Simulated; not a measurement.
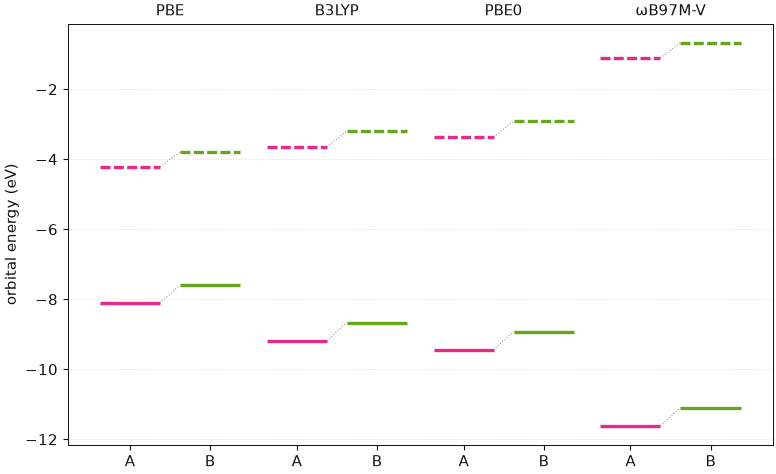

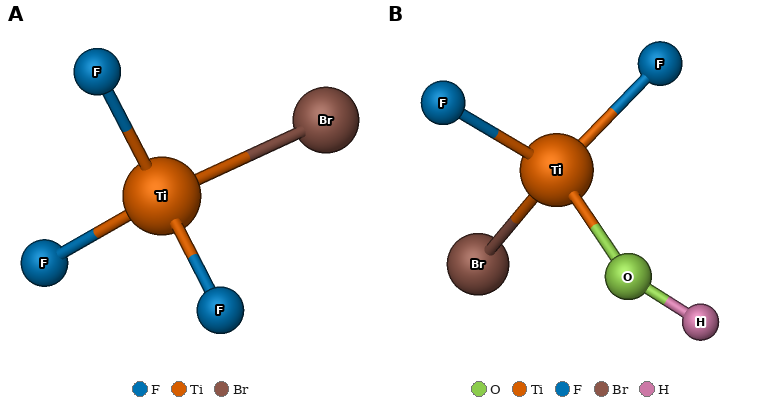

One change: A, TiBrF₃ (SMILES [F][Ti]([F])([F])[Br]), becomes B, TiHOBrF₂ (SMILES [OH][Ti]([F])([F])[Br]). F on Ti is replaced by OH. HOMO (solid) and LUMO (dashed) computed in def2-TZVPP at PBE0-D4/def2-TZVP geometries, both minima by their frequencies, gas phase.

Question: What does the change do to HOMO and LUMO?

Answer: PBE: the HOMO rises by 0.51 eV, the LUMO rises by 0.41 eV, and the separation goes from 3.89 to 3.80 eV. B3LYP: the HOMO rises by 0.52 eV, the LUMO rises by 0.45 eV, and the separation goes from 5.54 to 5.47 eV. PBE0: the HOMO rises by 0.52 eV, the LUMO rises by 0.45 eV, and the separation goes from 6.08 to 6.01 eV. ωB97M-V: the HOMO rises by 0.52 eV, the LUMO rises by 0.43 eV, and the separation goes from 10.50 to 10.42 eV.

Question: Do the functionals agree on the effect?

Answer: They agree on the direction for both levels; the HOMO shift lies between 0.51 and 0.52 eV and the LUMO shift between 0.41 and 0.45 eV, while the separations themselves differ by up to 6.6 eV between functionals.
